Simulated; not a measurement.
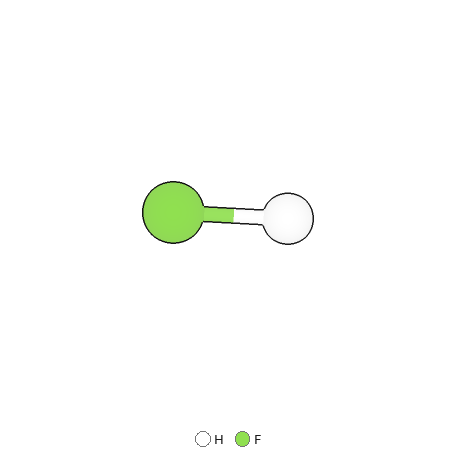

The geometry was computed by an optimisation with PBE0-D4/def2-TZVP. Properties computed with RKS PBE0-D4/def2-TZVP.

**What is the dipole moment?**

1.93 D.

**What is the harmonic zero-point energy?**

24.8 kJ/mol.

Time and hardware: the PBE0-D4/def2-TZVP vibrational analysis behind this (2 atoms in its input) took 5.5 s of wall time on 8 threads of Intel Xeon at 2.5 GHz. The host was shared with other jobs. The program was a development build.
